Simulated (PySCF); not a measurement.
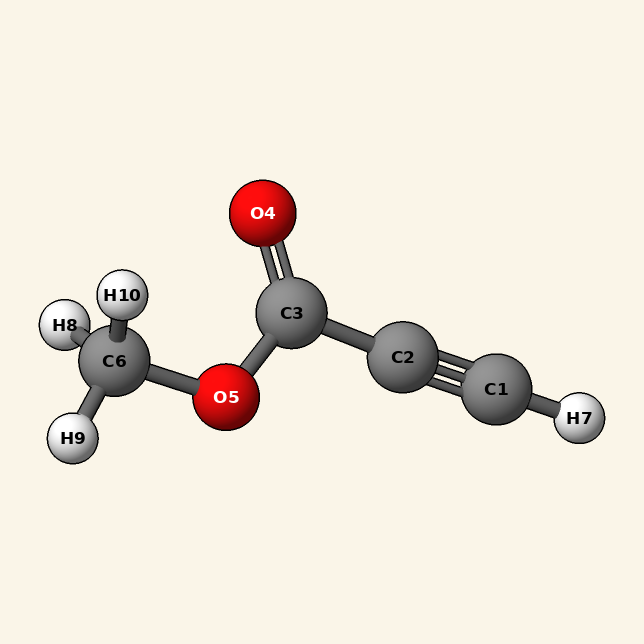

The questions are on isotropic NMR shieldings of the C atoms. Computed geometry: PBE0-D3(BJ)/def2-TZVP optimisation. No frequency run is at hand to confirm it as a minimum. Properties computed with GIAO PBE0/pcSseg-2 NMR shielding, non-relativistic, gas phase (PySCF 2.14.0).

Which C atom is the most shielded (lowest chemical shift)?

C6 (130.6 ppm).

Which C atom is the least shielded (highest chemical shift)?

C3 (23.1 ppm).

How wide is the range of C shifts?

107.5 ppm.

List the isotropic NMR shieldings of the C atoms.

| atom | σ (ppm) |
| --- | --- |
| C1 | 104.1 |
| C2 | 104.3 |
| C3 | 23.1 |
| C6 | 130.6 |

Cost: the PBE0/pcSseg-2 NMR shielding run behind this (10 atoms in its input) took 53 s of wall time on one thread of Arm Neoverse N1, with a peak memory of 0.93 GiB. The host was shared, so the time is rough.
